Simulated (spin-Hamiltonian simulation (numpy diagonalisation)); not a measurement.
# Angular dependence of the EPR lines of O₂⁻

Each point is a computed resonance of the superoxide ion O₂⁻ at 94 GHz for one direction of the field in the xy plane. Spin S = 1/2; g = 1.9599, 1.9890 and 2.0892 along x, y and z. Nuclei are left out.

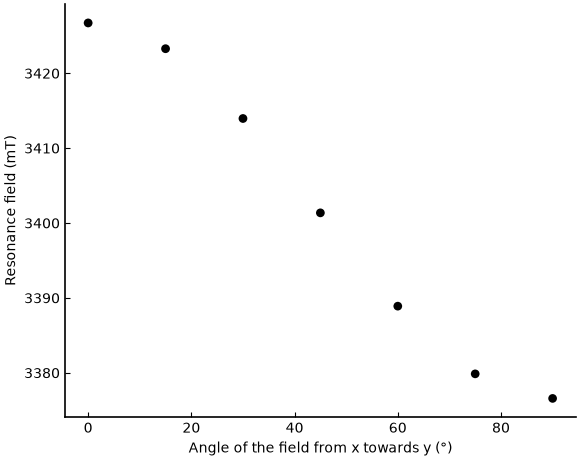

A spin 1/2 has one line at each angle. It sits at 3426.7 mT with the field along x and at 3376.6 mT along y, which gives g = 1.960 and 1.989 by hν = g μ_B B. In between g follows g² = gx² cos²θ + gy² sin²θ.
